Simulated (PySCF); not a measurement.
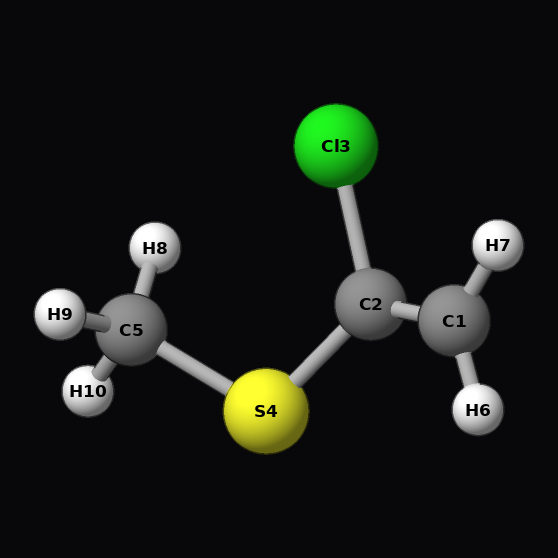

The questions are on isotropic NMR shieldings of the C atoms. Geometry: a frame of a GFN2-xTB molecular-dynamics simulation, not a minimum. Level of theory: GIAO PBE0/pcSseg-1 NMR shielding, non-relativistic, gas phase (PySCF 2.14.0).

Give the isotropic NMR shieldings of the C atoms atom by atom.

```json
{"atom": "C1", "σ (ppm)": "64.6"}
{"atom": "C2", "σ (ppm)": "26.9"}
{"atom": "C5", "σ (ppm)": "158.2"}
```

Run time: the PBE0/pcSseg-1 NMR shielding run behind this (10 atoms in its input) took 21 s of wall time on one thread (processor not recorded).
